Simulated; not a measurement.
# 66SiO₂–14Na₂O–14Li₂O–6Al₂O₃ (mol %) glass: pair distribution functions

A 66SiO₂–14Na₂O–14Li₂O–6Al₂O₃ (mol %) glass at 2.51 g/cm³. 109 atoms were held at 4000 K as a melt, then quenched to 300 K at 50 K/ps, with the pair potential of Pedone and co-workers (2006). After that cell and atoms were relaxed with r²SCAN. g(r) compares the number of pairs at each distance with that of a uniform spread of atoms; distances are smeared by 0.07 Å. Other pairs aren't drawn.

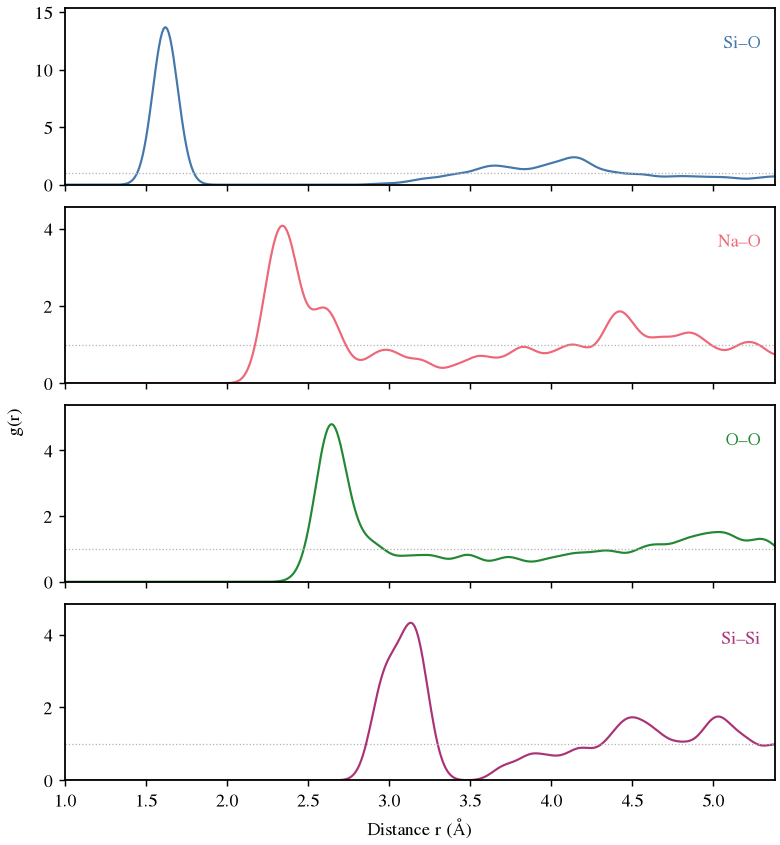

The Si–O bonds average 1.63 Å, with a spread of 0.03 Å, and no Si–O pair lies between 1.72 and 2.93 Å, so neighbours can be counted without a choice of cutoff: every Si atom has four. The first O–O peak is at 2.65 Å, 1.63 times the bond length; in a regular tetrahedron the edge is 1.63 times the distance from the centre to a corner. g(r) of Na–O peaks at 2.3 Å. Counted to 3.3 Å, a Na atom has 6.9 O neighbours on average, and 0.1 Å less or more makes that 6.5 or 7.1. Beyond 5.4 Å, half the width of the box, the cell's own copies would show.

Unless a measurement is named, the values are calculated.

Run time: 15 min on 4 threads of Arm Neoverse V1, shared host (cell relaxation, r2SCAN, Na10Li10Al4Si23O62, 109 atoms, k-mesh 1×1×1, cutoff 500 eV).
